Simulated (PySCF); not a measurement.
## What a change does: single-point calculation on EuH$_{2}$OF$_{3}$

System: EuH$_{2}$OF$_{3}$ (Eu(F)3(H2O)-), charge −1.
Method of run 1: RKS PBE0, Eu lcecp-0-SVP with ECP53, F def2-SVP, O def2-SVP, H def2-SVP; non-relativistic Hamiltonian with a scalar-relativistic core potential; density fitting (PySCF 2.14.0).

Text and figures count atoms from 1; the logs count them from 0 in places.

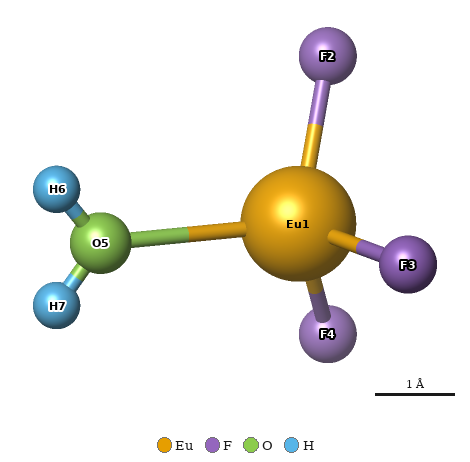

Fig. 1: The input geometry (ball-and-stick view, seen at a tilt; atoms are numbered from 1 in the order of the input). Sticks mark near contacts.

**Input, run 1**
```python
mol = gto.M(atom='''
Eu     0.00000     0.00000     0.00000
F      1.30340     1.30340     1.30340
F     -1.30340    -1.30340     1.30340
F      1.30340    -1.30340    -1.30340
O     -1.52710     1.52710    -1.52710
H     -1.86770     2.41220    -1.32330
H     -1.86770     1.32330    -2.41220''',
    basis={'Eu': 'lcecp-0-SVP', 'F': 'def2-SVP', 'O': 'def2-SVP', 'H': 'def2-SVP'},
    ecp={'Eu': 'lcecp-0-SVP'},
    charge=-1, spin=0)
mf = dft.RKS(mol, xc='PBE0')
mf.grids.atom_grid = (50, 194)  # f atoms: at least (60, 302), unpruned
mf = mf.density_fit()  # Eu AutoAux, F def2-universal-JKFIT, O def2-universal-JKFIT, H def2-universal-JKFIT
mf.conv_tol = 1e-08; mf.max_cycle = 55
mf.kernel(dm0)
```

The script is an equivalent of the set-up of the self-consistent field. The run itself was carried out by a driver, which started from the orbitals of the step before it where there was one and computed the further properties.

Launched with:
```bash
OMP_NUM_THREADS=2 python <driver script>
```

Hardware: 2 threads of AMD EPYC (Zen 3), 32 GiB of memory available, shared host.

**Output (run 1)**
```
init E= -420.385113914047
  HOMO = 0.0376832684626071  LUMO = 0.135403419298211  gap/eV = 2.65910
cycle= 1 E= -403.300019696044  delta_E= 17.1  |g|= 3.03  |ddm|= 3.83
  HOMO = -0.380318199545508  LUMO = -0.00239700820961275  gap/eV = 10.28376
cycle= 2 E= -402.572078629003  delta_E= 0.728  |g|= 3.66  |ddm|= 4.15
  HOMO = -0.108339002446244  LUMO = 0.0768778190144985  gap/eV = 5.04001
cycle= 3 E= -404.894353844444  delta_E= -2.32  |g|= 0.179  |ddm|= 2.18
  HOMO = -0.0972404854417315  LUMO = 0.0879273359108836  gap/eV = 5.03867
cycle= 4 E= -404.900768852198  delta_E= -0.00642  |g|= 0.0887  |ddm|= 0.261
  HOMO = -0.101612588974451  LUMO = 0.0918860417318825  gap/eV = 5.26537
cycle= 5 E= -404.902012656071  delta_E= -0.00124  |g|= 0.0348  |ddm|= 0.0807
  HOMO = -0.100071038582876  LUMO = 0.0912188503664098  gap/eV = 5.20526
cycle= 6 E= -404.902227421512  delta_E= -0.000215  |g|= 0.00291  |ddm|= 0.0231
  HOMO = -0.100204214750163  LUMO = 0.0911982793193218  gap/eV = 5.20833
cycle= 7 E= -404.902228178686  delta_E= -7.57e-07  |g|= 0.00205  |ddm|= 0.00313
  HOMO = -0.100320026302388  LUMO = 0.0911973836400719  gap/eV = 5.21145
cycle= 8 E= -404.902228898428  delta_E= -7.2e-07  |g|= 0.000238  |ddm|= 0.00156
  HOMO = -0.10031559258855  LUMO = 0.091185846318826  gap/eV = 5.21102
cycle= 9 E= -404.902228909575  delta_E= -1.11e-08  |g|= 3.2e-05  |ddm|= 0.000229
  HOMO = -0.100312708292402  LUMO = 0.09118463085332  gap/eV = 5.21091
cycle= 10 E= -404.902228909851  delta_E= -2.76e-10  |g|= 4.26e-06  |ddm|= 4.45e-05
  HOMO = -0.100312736610522  LUMO = 0.0911853971621888  gap/eV = 5.21093
Extra cycle  E= -404.902228909854  delta_E= -2.61e-12  |g|= 3.4e-06  |ddm|= 8.37e-06
converged SCF energy = -404.902228909854
```

The input of run 2 differs as follows (lines with − go, lines with + come):
```diff
-Eu     0.00000     0.00000     0.00000
-F      1.30340     1.30340     1.30340
-F     -1.30340    -1.30340     1.30340
-F      1.30340    -1.30340    -1.30340
-O     -1.52710     1.52710    -1.52710
-H     -1.86770     2.41220    -1.32330
-H     -1.86770     1.32330    -2.41220''',
+Eu     0.16517    -0.06660     0.06660
+F      1.23827     1.17168     1.54796
+F     -2.08325    -0.37123     0.37123
+F      1.23827    -1.54796    -1.17168
+O     -1.78270     1.40051    -1.40051
+H     -2.09140     1.48749    -0.48174
+H     -2.09140     0.48174    -1.48749''',
```

Predict how the results change.

With the same method and basis, run 2 lies 13.6 kcal/mol lower. The HOMO goes from −2.73 to −3.38 eV. The LUMO goes from 2.48 to 3.15 eV. The number of SCF iterations is the same. On the same kind of shared host run 2 took about 0.63 times as long.

**Output (run 2)**
```
init E= -420.384749096486
  HOMO = 0.0888514930945132  LUMO = 0.129588334351137  gap/eV = 1.10851
cycle= 1 E= -402.223483082996  delta_E= 18.2  |g|= 3.68  |ddm|= 4.35
  HOMO = -0.329256390686945  LUMO = -0.164418516701524  gap/eV = 4.48547
cycle= 2 E= -401.601318948328  delta_E= 0.622  |g|= 4.27  |ddm|= 5.08
  HOMO = -0.100171638402787  LUMO = 0.0786863784298966  gap/eV = 4.86697
cycle= 3 E= -404.882119136915  delta_E= -3.28  |g|= 0.425  |ddm|= 2.61
  HOMO = -0.0958204388096846  LUMO = 0.11209243044221  gap/eV = 5.65760
cycle= 4 E= -404.89531102473  delta_E= -0.0132  |g|= 0.405  |ddm|= 0.676
  HOMO = -0.124088761420009  LUMO = 0.114350208009888  gap/eV = 6.48825
cycle= 5 E= -404.923295090192  delta_E= -0.028  |g|= 0.0606  |ddm|= 0.317
  HOMO = -0.12404057569001  LUMO = 0.115628052637355  gap/eV = 6.52172
cycle= 6 E= -404.923936386856  delta_E= -0.000641  |g|= 0.00548  |ddm|= 0.0489
  HOMO = -0.124133163508721  LUMO = 0.115658542924699  gap/eV = 6.52506
cycle= 7 E= -404.923942579597  delta_E= -6.19e-06  |g|= 0.0011  |ddm|= 0.00666
  HOMO = -0.124191562477925  LUMO = 0.11563026957382  gap/eV = 6.52588
cycle= 8 E= -404.923942803403  delta_E= -2.24e-07  |g|= 0.000534  |ddm|= 0.00137
  HOMO = -0.124136751429715  LUMO = 0.115622943485498  gap/eV = 6.52419
cycle= 9 E= -404.923942850101  delta_E= -4.67e-08  |g|= 0.000206  |ddm|= 0.000516
  HOMO = -0.124156165455968  LUMO = 0.115623714316133  gap/eV = 6.52474
cycle= 10 E= -404.923942858511  delta_E= -8.41e-09  |g|= 1.12e-05  |ddm|= 0.000182
  HOMO = -0.124157440390503  LUMO = 0.115623991826258  gap/eV = 6.52479
Extra cycle  E= -404.923942858534  delta_E= -2.36e-11  |g|= 1.16e-05  |ddm|= 2.4e-05
converged SCF energy = -404.923942858534
```

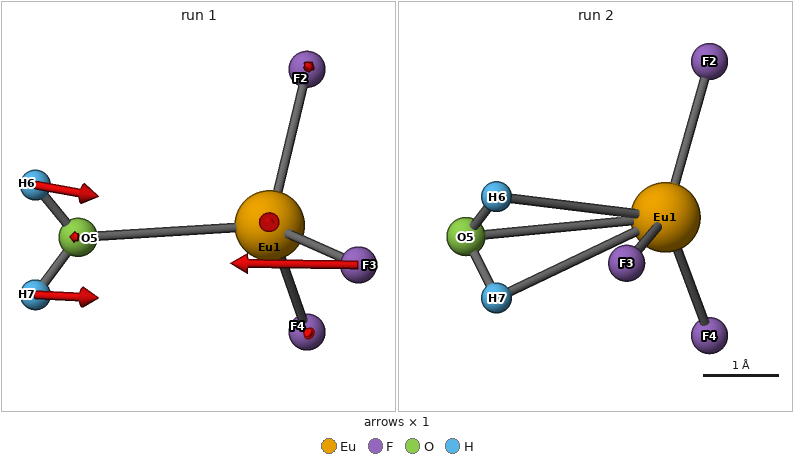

Fig. 2: The two input geometries at one scale (ball-and-stick view, seen at a tilt). The red arrows on the first give the shifts of the atoms after the best rigid fit, at true length. The largest move after the best rigid fit is that of F3, 1.74 Å. Largest moves by element: F 1.74 Å, H 0.94 Å, Eu 0.39 Å, O 0.13 Å. Among the contacts that change: Eu1–H6 3.325 → 2.794 Å, Eu1–O5 2.645 → 2.846 Å, Eu1–F2 2.258 → 2.209 Å, Eu1–F3 2.258 → 2.289 Å.

**The two runs side by side**

```tsv
quantity	run 1	run 2
outcome	converged	converged
total energy (hartree)	−404.902229	−404.923943
HOMO (eV)	−2.73	−3.38
LUMO (eV)	2.48	3.15
SCF iterations	10	10
basis functions	97	97
wall time (shared host)	5.1 s	3.2 s
```
